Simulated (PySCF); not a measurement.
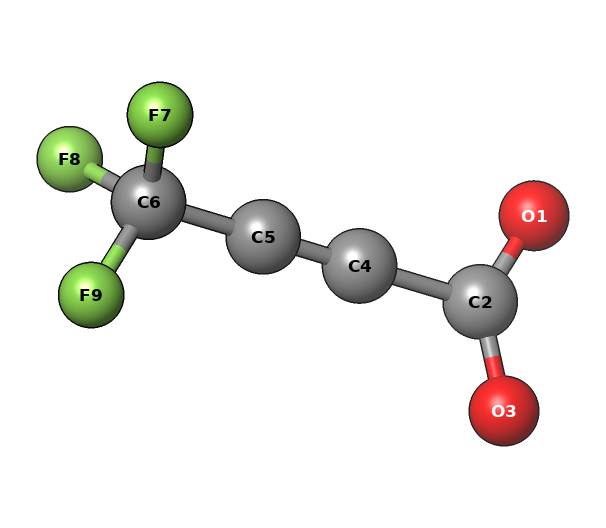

Charge −1, singlet. The geometry was computed by an optimisation with PBE0-D3(BJ)/def2-SVP. No frequency run is at hand to confirm it as a minimum. Method: delta-SCF UKS SCAN, pcX-2 on the ionised atom, pcseg-1 elsewhere, spin-free X2C (PySCF 2.14.0).

Give the core-electron binding energies (to vacuum) of O1 1s, C2 1s, C4 1s, C5 1s, C6 1s, F7 1s.

```csv
atom,level,binding energy (eV)
O1,1s,531.8
C2,1s,289.6
C4,1s,286.9
C5,1s,286.5
C6,1s,295.0
F7,1s,690.3
```

Timing: the PySCF run behind this (9 atoms in its input) took 38 s (wall time) on one thread of Arm Neoverse V1, with a peak memory of 0.54 GiB. The host was shared, so the time is rough.
